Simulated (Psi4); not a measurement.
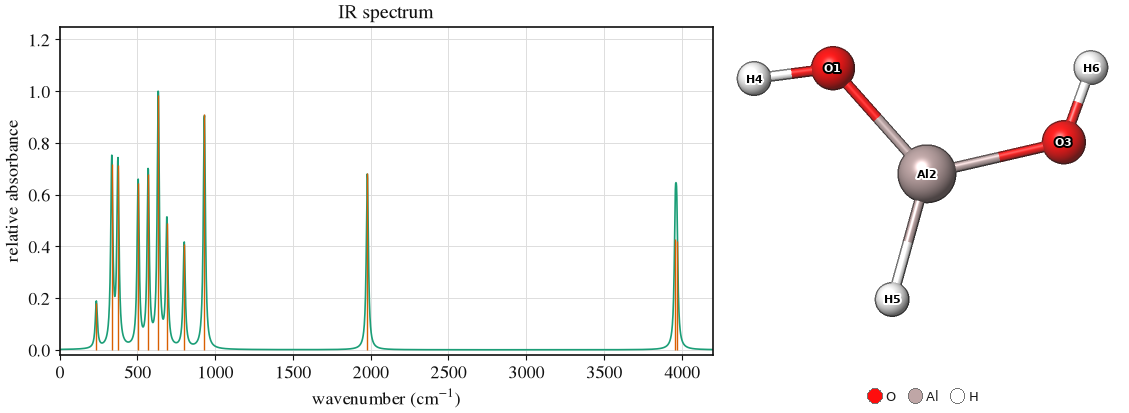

Infrared spectrum of AlH₃O₂, SMILES [OH][AlH][OH], singlet. Unscaled harmonic wavenumbers and double-harmonic intensities, PBE0/def2-TZVP (dispersion D4) in Psi4, at a geometry relaxed at this level, isolated molecule. Lorentzian lines of 16 cm⁻¹ full width. Close modes add up in the curve.

### Which lines are the most intense?

635.0 cm⁻¹ (185.4 km/mol), 931.3 cm⁻¹ (171.1 km/mol) and 336.1 cm⁻¹ (135.3 km/mol).

### Which is the highest mode?

3968.2 cm⁻¹ (79.0 km/mol).

### List the modes.

```csv
cm⁻¹,km/mol
236.8,33.9
336.1,135.3
375.7,134.1
505.5,120.9
570.0,127.6
635.0,185.4
690.5,92.5
801.6,76.9
931.3,171.1
1979.2,128.2
3959.2,80.8
3968.2,79.0
```
